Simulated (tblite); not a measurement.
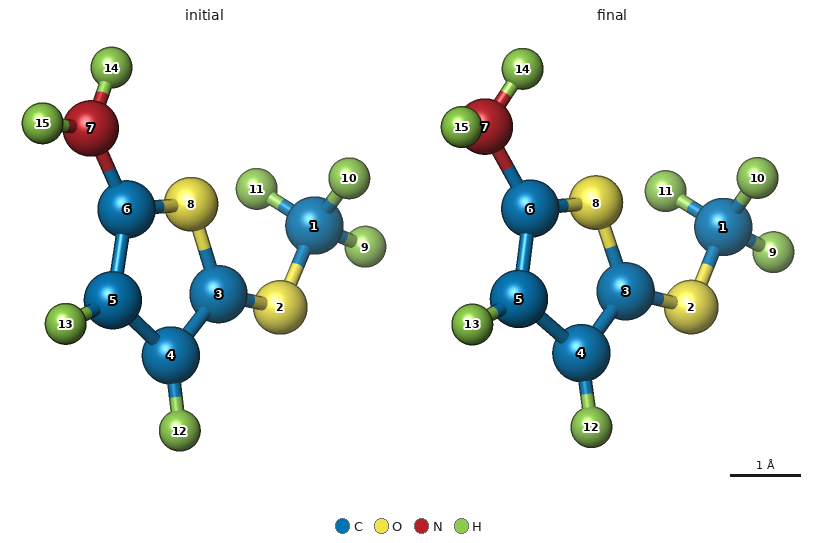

The structure of C5H7NO2 before (left) and after (right) a relaxation, at one scale.

A ball-and-stick model, seen from a free direction.

Level of theory: GFN2-xTB geometry optimisation, gas phase in tblite 0.8.0. 

### Summarise the run.

After 61 geometry steps the energy has fallen by 0.214 eV. The largest move after the best rigid fit is that of N7, 0.22 Å. By element the largest moves are N 0.22 Å, H 0.20 Å, C 0.08 Å, O 0.05 Å. Near-neighbour distances that change, for instance: C6–N7 1.331 → 1.388 Å, O2–C3 1.315 → 1.350 Å, C3–C4 1.383 → 1.356 Å, C1–O2 1.428 → 1.412 Å. Among the angles between lasting bonds that change: C6–N7–H15 123.3° → 113.1°, C6–N7–H14 120.4° → 112.7°, H14–N7–H15 116.3° → 112.5°.

The GFN2-xTB geometry optimisation behind this (15 atoms in its input) took 0.24 s of wall time on one thread of Arm Neoverse V2, with a peak memory of 0.18 GiB. The host was shared, so the time is rough.
